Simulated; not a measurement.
# Decaying states in the gap of LuAsO3

A new crystal, LuAsO3: structure, gap and complex bands. It is built by putting As for Bi in the LuBiO3 structure of space group R3c, with the volume rescaled by atomic radii. The parent structure comes from the Materials Project.

Method: r2SCAN DFT, plane waves, PAW files, in the first sound run; inputs show where later runs differ.

The structure was built from a prototype and need not be the compound's stable phase.

### 1. Starting point

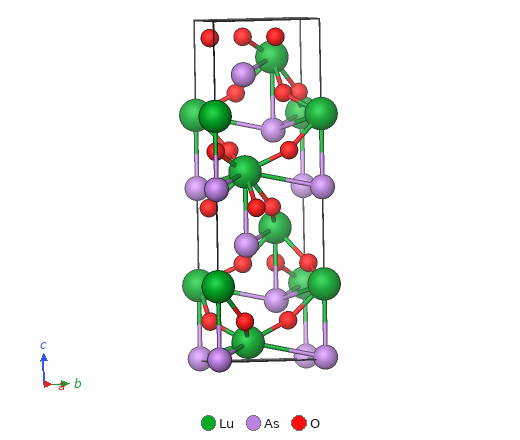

The cell as given, slightly off an axis (lutetium green, arsenic purple, oxygen red). This picture shows the conventional cell, with its axes. Bonds to atoms that aren't drawn are left out. Some periodic images of atoms are drawn too.

### 2. Relaxing the new crystal

The substituted atoms don't fit the parent's cell, so cell and atoms relax together. A small smearing keeps the run stable in case the gap closes on the way.

input.yaml reads:

```yaml
crystal:
  lattice:
    - [2.8595036497, 1.6509352019, 4.812560762]
    - [-2.8595036497, 1.6509352019, 4.812560762]
    - [0.0, -3.3018704038, 4.812560762]
  atoms:
    - { symbol: Lu, position: [0.778481, 0.778481, 0.778481] }
    - { symbol: Lu, position: [0.278481, 0.278481, 0.278481] }
    - { symbol: As, position: [0.993126, 0.993126, 0.993126] }
    - { symbol: As, position: [0.493126, 0.493126, 0.493126] }
    - { symbol: O, position: [0.92957, 0.137795, 0.582618] }
    - { symbol: O, position: [0.42957, 0.082618, 0.637795] }
    - { symbol: O, position: [0.637795, 0.42957, 0.082618] }
    - { symbol: O, position: [0.582618, 0.92957, 0.137795] }
    - { symbol: O, position: [0.137795, 0.582618, 0.92957] }
    - { symbol: O, position: [0.082618, 0.637795, 0.42957] }
kpoints:
  mp_grid: { grid: [6, 6, 6] }
scf:
  occupations: { method: gaussian, width: 0.03 }
hamiltonian:
  xc: r2scan
output:
  forces: true
  stress: true
relax:
  f_tol: 0.02
  max_steps: 60
  cell: {}
```

Launch:

```
$ dft run input.yaml --threads 2 --pin off --max-ram 4096MiB --backend cpu --events-out ev --progress --plain --runs-dir out
```

Numbers of over 12 decimals in the logs are rounded to 6 here.

The log of the run:

```text
Engine: dft, aarch64-unknown-linux-gnu
Pseudopotentials: kind: paw
Pseudopotential: Lu, paw, valence charge 25, recommended cutoff 500 eV (meta_gga), Lu.paw
Pseudopotential: As, paw, valence charge 15, recommended cutoff 500 eV (meta_gga), As.paw
Pseudopotential: O, paw, valence charge 6, recommended cutoff 500 eV (meta_gga), O.paw
Functional definition: r2SCAN
  parameter k0 = 0.174
  parameter k1 = 0.065
  parameter a1 = 4.9479
  exchange = r2scan_x(k0 = k0, k1 = k1, a1 = a1)
  correlation = r2scan_c
Crystal: 10 atoms, lattice volume = 136.316 Å³
Basis set: ecut = 500 eV, 3485 PW (Γ), exchange–correlation on 180×180×180 points (64 copies of the dense FFT grid, shifted against one another)
Bands: 70, of which v1, the nominal top of the filled ones, is band 58 counted from 1 (57 counted from 0)
Symmetry: 6 space group operations
Space group: R3c (ITA 161), of the structure as read, at distance tolerance 5.1e-5 Å
k-points: 32 of 216 (time reversal used)
Non-local potential: Lu, projectors of the file, l = 0: 3, l = 1: 2, l = 2: 2, l = 3: 3
Non-local potential: As, projectors of the file, l = 0: 2, l = 1: 2, l = 2: 3, l = 3: 1
Non-local potential: O, projectors of the file, l = 0: 2, l = 1: 2, l = 2: 1
PAW form: soft (Blöchl's): semilocal exchange-correlation on the pseudo side does not see the compensation charge
PAW frozen core: Lu, regenerated for the run's functional (the file was generated under x = pbe(κ = 0.804, μ = 0.219515), c = pbe(β = 0.066725))
PAW frozen core: As, regenerated for the run's functional (the file was generated under x = pbe(κ = 0.804, μ = 0.219515), c = pbe(β = 0.066725))
PAW frozen core: O, regenerated for the run's functional (the file was generated under x = pbe(κ = 0.804, μ = 0.219515), c = pbe(β = 0.066725))
PAW one-centre angular grid: Lu, 974 points (default); XC on 160 Gauss nodes
PAW one-centre angular grid: As, 590 points (default); XC on 160 Gauss nodes
PAW one-centre angular grid: O, 302 points (default); XC on 160 Gauss nodes
Initial density: superposition of atomic densities (neutral atoms: chi_scale 0, normalization atom), corrected by the library's trained network
Initial wavefunctions: pseudopotential atomic-orbital guess
Functional: x = r2scan, c = r2scan; τ floored in thin density (d = 2e-4 eV/Å³)
SCF iter   1: F=—  HF=-42633.409381 eV  |F-HF|=—  |Δ(HF+E_count)|=         —  Δρ=1.12e-2  dr2=1.78e-1  dr2_τ=3.77e-1  ethr=1.77e-3  ⟨swp⟩=5.8  Hψ=8926  notcnv=0
preconditioner: auto → Resta (q_TF=auto, 2.656 Å⁻¹)  ε∞=6.1  [insulator: Δε(μ)=2.701 eV  Ē_g=13.482 eV  σ=0.030 eV  W_gap=1.00  n_scr=52 (ndim 8)  ℏωp=30.5 eV  f_vac=0.075  D(μ)=0.00/eV (n_scr^D=0)  ε∞_Penn≈6.1]
SCF iter   2: F=—  HF=-42633.548192 eV  |F-HF|=—  |Δ(HF+E_count)|=   1.39e-1  Δρ=6.39e-3  dr2=2.85e-2  dr2_τ=9.89e-3  ethr=1.54e-4  ⟨swp⟩=3.0  Hψ=4832  notcnv=0  defer=192
SCF iter   3: F=—  HF=-42633.515248 eV  |F-HF|=—  |Δ(HF+E_count)|=   3.29e-2  Δρ=3.99e-3  dr2=1.33e-2  dr2_τ=1.06e-3  ethr=2.45e-5  ⟨swp⟩=2.0  Hψ=4542  notcnv=0  defer=96
automatic band count: iteration 3 solves 67 bands in place of 70: the levels show a gap, and the empty bands left out lie too high to hold charge; the band table lists the bands solved (type scf.n_extra_bands for more)
SCF iter   4: F=—  HF=-42633.514822 eV  |F-HF|=—  |Δ(HF+E_count)|=   4.26e-4  Δρ=1.08e-3  dr2=1.16e-3  dr2_τ=1.44e-4  ethr=1.15e-5  ⟨swp⟩=2.8  Hψ=3895  notcnv=0  defer=96
SCF iter   5: F=—  HF=-42633.514953 eV  |F-HF|=—  |Δ(HF+E_count)|=   1.31e-4  Δρ=2.73e-4  dr2=5.38e-5  dr2_τ=8.02e-6  ethr=1.00e-6  ⟨swp⟩=2.0  Hψ=3664  notcnv=0  defer=96
SCF iter   6: F=—  HF=-42633.515111 eV  |F-HF|=—  |Δ(HF+E_count)|=   1.58e-4  Δρ=9.17e-5  dr2=1.07e-5  dr2_τ=5.50e-7  ethr=4.63e-8  ⟨swp⟩=2.0  Hψ=3904  notcnv=0  defer=96
SCF iter   7: F=—  HF=-42633.515112 eV  |F-HF|=—  |Δ(HF+E_count)|=   1.13e-6  Δρ=2.29e-5  dr2=4.93e-7  dr2_τ=5.05e-8  ethr=9.23e-9  ⟨swp⟩=2.0  Hψ=3840  notcnv=0  defer=96
SCF iter   8: F=—  HF=-42633.515113 eV  |F-HF|=—  |Δ(HF+E_count)|=   6.39e-7  Δρ=8.47e-6  dr2=9.34e-8  dr2_τ=4.13e-9  ethr=8.62e-11  ⟨swp⟩=6.0  Hψ=9595  notcnv=0
SCF iter   9: F=-42633.515113 eV  HF=-42633.515113 eV  |F-HF|=6.86e-9  |Δ(HF+E_count)|=   3.43e-8  Δρ=2.35e-6  dr2=7.40e-9  dr2_τ=1.36e-9  ethr=8.05e-11  ⟨swp⟩=5.0  Hψ=8371  notcnv=0
SCF 1 converged in 9 iterations: F = -42633.515113 eV  dr2 = 7.40e-9
  greatest PAW one-centre occupation: 0.999 electrons in one spin orbital (limit 2), on the As atom at site 3 (counted from 0), in its partial waves of l = 2
relax step   1: F+E_penalty+E_count = -42633.51511285 eV  Δ(F+E_penalty+E_count) = +0.000e0 eV  max|allowed force component| = 2.735e0 eV/Å  Δτ_max = 0.0000 Å  P = -1.732 GPa  Ω = 136.316 Å³  (9 SCF iters, dr2 threshold 1.00e-7 eV, accepted)
Crystal: 10 atoms, lattice volume = 135.651 Å³
Basis set: ecut = 500 eV, 3449 PW (Γ), exchange–correlation on 180×180×180 points (64 copies of the dense FFT grid, shifted against one another)
Initial density: handed on by an earlier stage of this run
Initial wavefunctions: those handed on with the density
iter 1 solved again at ethr=4.71e-4 eV; its pass at ethr=3.10e-3 eV (dr2=5.46e-1 eV) is discarded
SCF iter   1: F=—  HF=-42634.558610 eV  |F-HF|=—  |Δ(HF+E_count)|=         —  Δρ=2.56e-2  dr2=5.50e-1  dr2_τ=7.52e0  ethr=4.71e-4  ⟨swp⟩=1.7  Hψ=10101  notcnv=0
automatic band count: iteration 1 solves 67 bands in place of 70: the levels show a gap, and the empty bands left out lie too high to hold charge; the band table lists the bands solved (type scf.n_extra_bands for more)
preconditioner: auto → Resta (q_TF=auto, 2.658 Å⁻¹)  ε∞=6.5  [insulator: Δε(μ)=2.517 eV  Ē_g=13.052 eV  σ=0.030 eV  W_gap=1.00  n_scr=52 (ndim 8)  ℏωp=30.6 eV  f_vac=0.103  D(μ)=0.00/eV (n_scr^D=0)  ε∞_Penn≈6.5]
SCF iter   2: F=—  HF=-42635.057214 eV  |F-HF|=—  |Δ(HF+E_count)|=   4.99e-1  Δρ=1.26e-2  dr2=1.36e-1  dr2_τ=8.74e-3  ethr=4.71e-4  ⟨swp⟩=3.1  Hψ=3976  notcnv=0
SCF iter   3: F=—  HF=-42635.065035 eV  |F-HF|=—  |Δ(HF+E_count)|=   7.82e-3  Δρ=4.38e-3  dr2=2.79e-2  dr2_τ=2.03e-3  ethr=1.17e-4  ⟨swp⟩=4.0  Hψ=4583  notcnv=0  defer=104
SCF iter   4: F=—  HF=-42635.058646 eV  |F-HF|=—  |Δ(HF+E_count)|=   6.39e-3  Δρ=2.00e-3  dr2=5.57e-3  dr2_τ=3.13e-4  ethr=2.40e-5  ⟨swp⟩=2.2  Hψ=4098  notcnv=0  defer=107
SCF iter   5: F=—  HF=-42635.058150 eV  |F-HF|=—  |Δ(HF+E_count)|=   4.96e-4  Δρ=1.17e-3  dr2=1.43e-3  dr2_τ=7.56e-5  ethr=4.80e-6  ⟨swp⟩=2.0  Hψ=4123  notcnv=0  defer=107
SCF iter   6: F=—  HF=-42635.058404 eV  |F-HF|=—  |Δ(HF+E_count)|=   2.54e-4  Δρ=4.91e-4  dr2=2.03e-4  dr2_τ=2.21e-5  ethr=1.24e-6  ⟨swp⟩=2.0  Hψ=3509  notcnv=0  defer=107
[...]
[... from here on, the SCF cycles and remarks between the steps are left out ...]
relax step   4: F+E_penalty+E_count = -42636.92910383 eV  Δ(F+E_penalty+E_count) = -6.333e-1 eV  max|allowed force component| = 1.054e0 eV/Å  Δτ_max = 0.1065 Å  P = +1.086 GPa  Ω = 146.201 Å³  energy of the carried Pulay correction = -5.209e-3 eV  (9 SCF iters, dr2 threshold 1.00e-6 eV, accepted)
relax step   5: F+E_penalty+E_count = -42636.94646790 eV  Δ(F+E_penalty+E_count) = -1.736e-2 eV  max|allowed force component| = 3.294e0 eV/Å  Δτ_max = 0.1951 Å  P = -8.668 GPa  Ω = 155.892 Å³  energy of the carried Pulay correction = -9.975e-3 eV  (9 SCF iters, dr2 threshold 1.00e-6 eV, accepted)
relax step   6: F+E_penalty+E_count = -42637.91859539 eV  Δ(F+E_penalty+E_count) = -9.721e-1 eV  max|allowed force component| = 8.270e-1 eV/Å  Δτ_max = 0.1774 Å  P = -1.250 GPa  Ω = 160.160 Å³  energy of the carried Pulay correction = -1.198e-2 eV  (9 SCF iters, dr2 threshold 1.00e-6 eV, accepted)
relax step   7: F+E_penalty+E_count = -42638.07467571 eV  Δ(F+E_penalty+E_count) = -1.561e-1 eV  max|allowed force component| = 2.519e-1 eV/Å  Δτ_max = 0.2000 Å  P = -1.282 GPa  Ω = 165.237 Å³  energy of the carried Pulay correction = -1.428e-2 eV  (9 SCF iters, dr2 threshold 1.00e-6 eV, accepted)
relax step   8: F+E_penalty+E_count = -42638.09288874 eV  Δ(F+E_penalty+E_count) = -1.821e-2 eV  max|allowed force component| = 3.857e-2 eV/Å  Δτ_max = 0.0737 Å  P = +0.365 GPa  Ω = 163.187 Å³  energy of the carried Pulay correction = -1.336e-2 eV  (8 SCF iters, dr2 threshold 1.00e-6 eV, accepted)
relax step   9: F+E_penalty+E_count = -42638.09440734 eV  Δ(F+E_penalty+E_count) = -1.519e-3 eV  max|allowed force component| = 2.883e-2 eV/Å  Δτ_max = 0.0106 Å  P = +0.056 GPa  Ω = 164.276 Å³  energy of the carried Pulay correction = -1.385e-2 eV  (7 SCF iters, dr2 threshold 8.60e-7 eV, accepted)
relax step  10: F+E_penalty+E_count = -42638.09432189 eV  Δ(F+E_penalty+E_count) = +8.546e-5 eV  max|allowed force component| = 4.099e-2 eV/Å  Δτ_max = 0.0060 Å  P = -0.150 GPa  Ω = 164.447 Å³  energy of the carried Pulay correction = -1.393e-2 eV  (7 SCF iters, dr2 threshold 6.87e-8 eV, rejected (line search))
relax step  11: F+E_penalty+E_count = -42638.09464634 eV  Δ(F+E_penalty+E_count) = -2.390e-4 eV  max|allowed force component| = 6.032e-3 eV/Å  Δτ_max = 0.0008 Å  P = +0.009 GPa  Ω = 164.298 Å³  energy of the carried Pulay correction = -1.386e-2 eV  (10 SCF iters, accepted)
relax step  12: F+E_penalty+E_count = -42638.11295167 eV  Δ(F+E_penalty+E_count) = -1.831e-2 eV  max|allowed force component| = 7.313e-3 eV/Å  Δτ_max = 0.0000 Å  P = +0.110 GPa  Ω = 164.298 Å³  stress off target by 1.40e-1 GPa  SCF on the basis re-selected at this cell (its energy is not comparable with the rows above)  (8 SCF iters)
relax step  13: F+E_penalty+E_count = -42638.11298887 eV  Δ(F+E_penalty+E_count) = -3.720e-5 eV  max|allowed force component| = 1.290e-3 eV/Å  Δτ_max = 0.0021 Å  P = +0.016 GPa  Ω = 164.544 Å³  energy of the carried Pulay correction = -1.112e-4 eV  (7 SCF iters, dr2 threshold 4.90e-8 eV, accepted)
iter 1 solved again at ethr=5.86e-8 eV; its pass at ethr=3.10e-3 eV (dr2=6.79e-5 eV) is discarded
SCF iter   1: F=—  HF=-42638.113072 eV  |F-HF|=—  |Δ(HF+E_count)|=         —  Δρ=7.50e-6  dr2=2.51e-8  dr2_τ=3.08e-8  ethr=5.86e-8  ⟨swp⟩=3.3  Hψ=15832  notcnv=0
preconditioner: auto → Resta (q_TF=auto, 2.574 Å⁻¹)  ε∞=4.6  [insulator: Δε(μ)=4.620 eV  Ē_g=14.556 eV  σ=0.030 eV  W_gap=1.00  n_scr=58 (ndim 8)  ℏωp=27.8 eV  f_vac=0.211  D(μ)=0.00/eV (n_scr^D=0)  ε∞_Penn≈4.6]
SCF iter   2: F=—  HF=-42638.113117 eV  |F-HF|=—  |Δ(HF+E_count)|=   4.50e-5  Δρ=3.76e-6  dr2=8.15e-9  dr2_τ=2.37e-9  ethr=2.17e-11  ⟨swp⟩=3.1  Hψ=4763  notcnv=0
SCF iter   3: F=—  HF=-42638.113117 eV  |F-HF|=—  |Δ(HF+E_count)|=   7.68e-9  Δρ=8.48e-7  dr2=1.63e-9  dr2_τ=7.74e-11  ethr=7.03e-12  ⟨swp⟩=2.1  Hψ=3679  notcnv=0
SCF iter   4: F=—  HF=-42638.113117 eV  |F-HF|=—  |Δ(HF+E_count)|=  9.75e-10  Δρ=3.40e-7  dr2=2.57e-10  dr2_τ=1.45e-11  ethr=1.41e-12  ⟨swp⟩=2.0  Hψ=4020  notcnv=0
SCF iter   5: F=-42638.113117 eV  HF=-42638.113117 eV  |F-HF|=1.46e-11  |Δ(HF+E_count)|=  1.60e-10  Δρ=1.69e-7  dr2=4.79e-11  dr2_τ=5.35e-12  ethr=1.00e-12  ⟨swp⟩=5.0  Hψ=8951  notcnv=0
SCF 14 converged in 5 iterations: F = -42638.113117 eV  dr2 = 4.79e-11
relax step  14: F+E_penalty+E_count = -42638.11311671 eV  Δ(F+E_penalty+E_count) = -1.278e-4 eV  max|allowed force component| = 1.355e-3 eV/Å  Δτ_max = 0.0000 Å  P = +0.015 GPa  Ω = 164.544 Å³  stress off target by 2.39e-2 GPa  SCF on the basis re-selected at this cell (its energy is not comparable with the rows above)  (5 SCF iters)
basis re-selected at this cell: Δ(F+E_penalty+E_count) = -1.278e-4 eV, ΔP = -0.001 GPa vs the last step (what re-selecting the basis moved, of the pressure what is left beyond the Pulay correction that the steps carried, after the strain that the cell walked since its last selection, with what the two solves' SCF thresholds leave and, on support functions, any second-order correction that the steps lacked; it is no m [...]
SCF converged after 5 iterations
Free energy (F): -42638.113117 eV
Harris-Foulkes:  -42638.113117 eV  (|F-HF|=1.46e-11)
Internal energy: -42638.113117 eV  (E = F + TS)
E sigma→0 (E₀):  -42638.113117 eV
Fermi energy:    8.696822 eV
--- Per-component energies (eV) ---
  E_band       = -874.149067
  E_kinetic    = 2104.364752
  E_local      = -22590.013125  (includes V_loc(G=0)·N_el)
  E_nonlocal   = 91.730993
  E_hartree    = 9944.669847
  E_xc         = -1019.176667
  E_vxc        = -1391.362719  (∫ρ·V_xc dr)
  E_paw        = -19426.543513  (= ΣΔE_a)
  E_vpaw       = 938.531934  (= ΣTr[D̂ρ^β])
  E_aug_tail   = 0.005991  (compensation charges beyond the density's cutoff)
  E_vtau       = 83.253055  (kinetic-family band-sum trace: ∫τ·v_τ [+ j·A + Jᵃ·Aᵃ] dr)
  E_ewald      = -11741.399981
  E_core_change = -1.751415  (= ΣΔE_core)
  E_smearing   = -0.000000  (= −TS)
  E_closure    = -0.000000  (closes the sum)
  Σ components = -42638.113117   (vs F -42638.113117, Δ=0.00e0)
--- Forces (eV/Å), atoms counted from 1 ---
  atom   1  Lu    -0.00000000    -0.00000000    -0.00021014
  atom   2  Lu    -0.00000000    -0.00000000    -0.00021014
  atom   3  As     0.00000000    -0.00000000    -0.00135362
  atom   4  As    -0.00000000    -0.00000000    -0.00135362
  atom   5  O      0.00015823    -0.00001080     0.00052278
  atom   6  O      0.00006976     0.00014243     0.00052278
  atom   7  O     -0.00015823    -0.00001080     0.00052278
  atom   8  O     -0.00006976     0.00014243     0.00052278
  atom   9  O     -0.00008847    -0.00013163     0.00052278
  atom  10  O      0.00008847    -0.00013163     0.00052278
  max |Σ_I F_I| component: 9.15e-6 eV/Å
--- Stress (GPa, compression-positive) ---
        0.010510       0.000000       0.000000
        0.000000       0.010510      -0.000000
        0.000000      -0.000000       0.023883
  P = ⅓ Tr σ = 0.0150 GPa (0.150 kbar)
--- Relaxed structure (12 steps of the walk, 11 accepted, 2 SCFs on fresh bases) ---
  F+E_penalty+E_count = -42638.11311671 eV   max|allowed force component| = 1.355e-3 eV/Å   (the final SCF, on the basis selected at the relaxed cell)
  cell:  # Å, volume = 164.5440 Å³
    - [2.986608, 1.724319, 5.325189]
    - [-2.986608, 1.724319, 5.325189]
    - [0, -3.448638, 5.325189]
  atoms:
    - { symbol: Lu, position: [0.780352, 0.780352, 0.780352] }
    - { symbol: Lu, position: [0.280352, 0.280352, 0.280352] }
    - { symbol: As, position: [0.958278, 0.958278, 0.958278] }
    - { symbol: As, position: [0.458278, 0.458278, 0.458278] }
    - { symbol: O, position: [1.037463, 0.037565, 0.607932] }
    - { symbol: O, position: [0.537463, 0.107932, 0.537565] }
    - { symbol: O, position: [0.537565, 0.537463, 0.107932] }
    - { symbol: O, position: [0.607932, 1.037463, 0.037565] }
    - { symbol: O, position: [0.037565, 0.607932, 1.037463] }
    - { symbol: O, position: [0.107932, 0.537565, 0.537463] }
```

Wall time 9.3 min (2 threads of Arm Neoverse V1, shared host); peak memory 1 GiB; 18 min of CPU time.

The steps of the relaxation:

| step | energy less that of the first step (eV) | largest force component (eV/Å) | pressure (GPa) | volume (Å³) |
| --- | --- | --- | --- | --- |
| 1 | 0.0000 | 2.7348 | -1.73 | 136.32 |
| 2 | -1.5435 | 1.4295 | -2.20 | 135.65 |
| 3 | -2.7807 | 1.0081 | 6.58 | 135.74 |
| 4 | -3.4140 | 1.0544 | 1.09 | 146.20 |
| 5 | -3.4314 | 3.2944 | -8.67 | 155.89 |
| 6 | -4.4035 | 0.8270 | -1.25 | 160.16 |
| 7 | -4.5596 | 0.2519 | -1.28 | 165.24 |
| 8 | -4.5778 | 0.0386 | 0.37 | 163.19 |
| 9 | -4.5793 | 0.0288 | 0.06 | 164.28 |
| 10 | -4.5792 | 0.0410 | -0.15 | 164.45 |
| 11 | -4.5795 | 0.0060 | 0.01 | 164.30 |
| 12* | -4.5978 | 0.0073 | 0.11 | 164.30 |
| 13 | -4.5979 | 0.0013 | 0.02 | 164.54 |
| 14* | -4.5980 | 0.0014 | 0.01 | 164.54 |

Relaxation steps marked * repeat the geometry before them on a plane-wave basis chosen anew for their cell, so energy and pressure can jump there. Relaxation step 10 was tried and not accepted.

The run keeps the 6 symmetry operations that it works with, so distortions that break them were not tested.

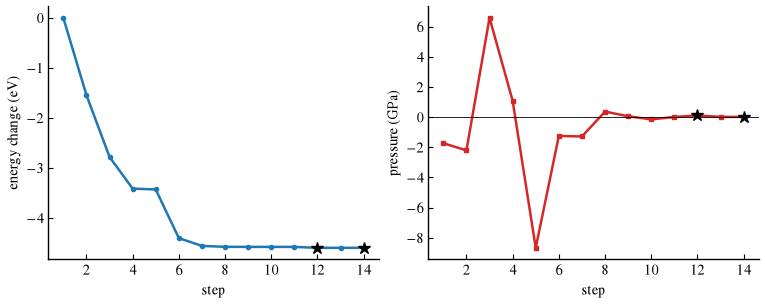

Energy and pressure along the relaxation. Stars mark steps on a basis chosen anew.

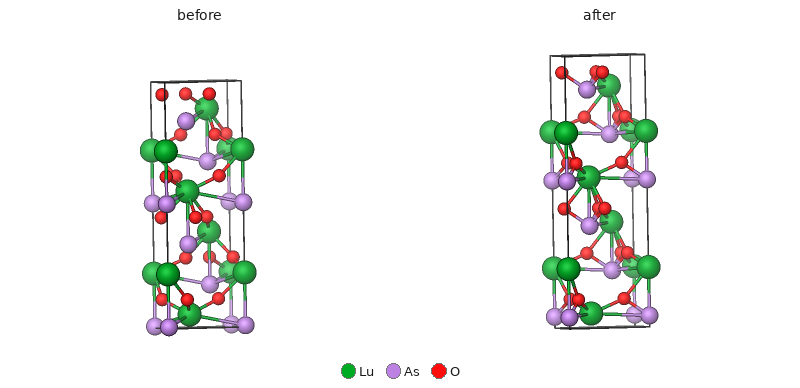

The structure before and after the relaxation, drawn at the same scale. Bonds to atoms that aren't drawn are left out.

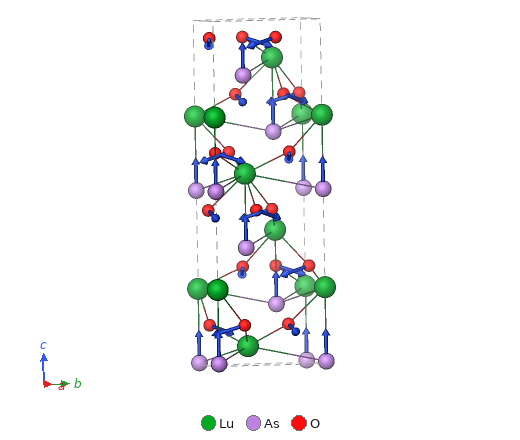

Displacements in the relaxation, exaggerated, measured against the changing cell; the longest in the cell stands for 0.65 Å. Bonds to atoms that aren't drawn are left out. Some periodic images of atoms are drawn too.

| cell as run | before | after | change |
| --- | --- | --- | --- |
| a (Å) | 5.836 | 6.344 | +8.7 % |
| b (Å) | 5.836 | 6.344 | +8.7 % |
| c (Å) | 5.836 | 6.344 | +8.7 % |
| α (°) | 58.67 | 56.17 | -4.3 % |
| β (°) | 58.67 | 56.17 | -4.3 % |
| γ (°) | 58.67 | 56.17 | -4.3 % |
| volume (Å³/atom) | 13.63 | 16.45 | +20.7 % |

The atoms that moved most (Å, as changes of fractional coordinates times the final cell):

| atom | dx | dy | dz | length |
| --- | --- | --- | --- | --- |
| O6 | 0.247 | 0.575 | 0.176 | 0.650 |
| O9 | -0.375 | -0.501 | 0.176 | 0.650 |
| O8 | -0.247 | 0.575 | 0.176 | 0.650 |
| O7 | -0.622 | -0.074 | 0.176 | 0.650 |
| O5 | 0.622 | -0.074 | 0.176 | 0.650 |
| O10 | 0.375 | -0.501 | 0.176 | 0.650 |
| As3 | 0.000 | 0.000 | -0.557 | 0.557 |
| As4 | 0.000 | 0.000 | -0.557 | 0.557 |

This step gave:

| Property | Result |
| --- | --- |
| free energy | -42638.1131 eV |
| Fermi energy | 8.697 eV |
| pressure | 0.01497 GPa |

The largest force component on a free atom ends at 0.0014 eV/Å.

(Part 1 of 4 ends here.)

[Logs are printed without paths, hosts, clocks, repeated set-up lines and the standing remarks that a program may print on its own settings, such as how far it seeks lower states.]

[Hosts, paths, dates, database ids (printed as entryN), source tags and the programs' standing remarks are cut or masked in the printed files.]

[New means built here by substitution; the compound itself may be known and measured.]
